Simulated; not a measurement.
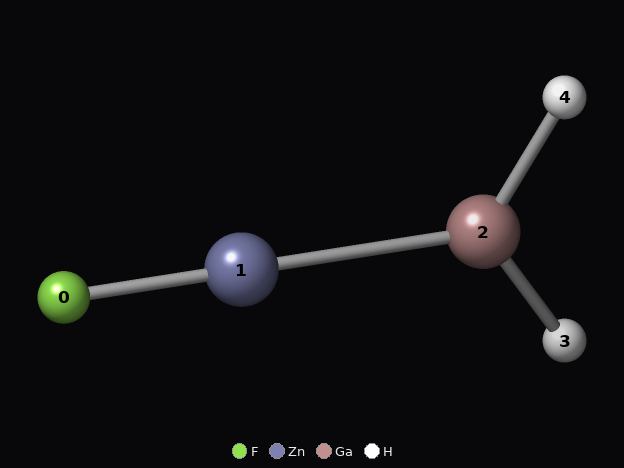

Starting geometry of the run. Atoms are numbered from 0, in the order of the input.

The calculation was set up as follows.

```yaml
crystal:
  periodic: [false, false, false]
  atoms:
    - {symbol: F, position_ang: [-0.533520, -1.874828, 2.518625]}
    - {symbol: Zn, position_ang: [-0.231112, -0.841329, 1.114877]}
    - {symbol: Ga, position_ang: [0.179310, 0.565615, -0.796532]}
    - {symbol: H, position_ang: [-0.434194, 0.220577, -2.202808]}
    - {symbol: H, position_ang: [1.069417, 1.856363, -0.675562]}
basis:
  gaussian: {orbitals: "6-31G*"}
hamiltonian: {xc: {name: BLYP}, dispersion: d3bjatm}
md: {timestep: 1 fs, n_steps: 50, ensemble: nvt_nose_hoover, temperature: 700, initial_velocities: maxwell_boltzmann, seed: 985}
```

Command:

```sh
dft run in.yaml --threads 2 --pin off --events-out ev --progress --plain --max-ram 4352MiB
```

What the program printed (its end):

```
mean field -103535.01452468 eV, -3804.8416052286 hartree, gradient 4.0e-5 eV, S^2 0.000000; 1 other end points of the search recorded, 0 dependent functions left out
the calculation of the forces begins
reference -103535.01488391 eV, -3804.8416184301 hartree; 36, 36 occupied and 54, 54 virtual orbitals, 994 factors
md step    50: t =    50.00 fs  T =   227.5 K  F+E_penalty+E_count = -103535.17125126 eV  E_kin = 0.088213 eV  conserved = -103535.09172664 eV  (30 SCF iters, 3 dispersion substeps)
Total energy: -103535.17161049 eV, -3804.8473780257 hartree
Atom 0 at    -0.441559    -1.635408     2.535983 Å, force     0.014515     0.014095    -0.231777 eV/Å
Atom 1 at    -0.244937    -0.861439     0.972568 Å, force    -0.372252    -0.917964     1.581874 eV/Å
Atom 2 at     0.162053     0.518604    -0.673045 Å, force     1.411536     1.629746    -0.408926 eV/Å
Atom 3 at    -0.240497     0.296602    -2.138674 Å, force    -0.266951     0.049707    -0.749922 eV/Å
Atom 4 at     1.232799     1.823926    -0.378134 Å, force    -0.786849    -0.775585    -0.191250 eV/Å
Dipole moment:    -0.050514     0.074638    -0.357774 e Å
```

Self-consistency was reached.

The calculation behind this (5 atoms in its input) took 68 s on 2 threads of Arm Neoverse V2. The host was shared, so the time is rough. The program was a development build.
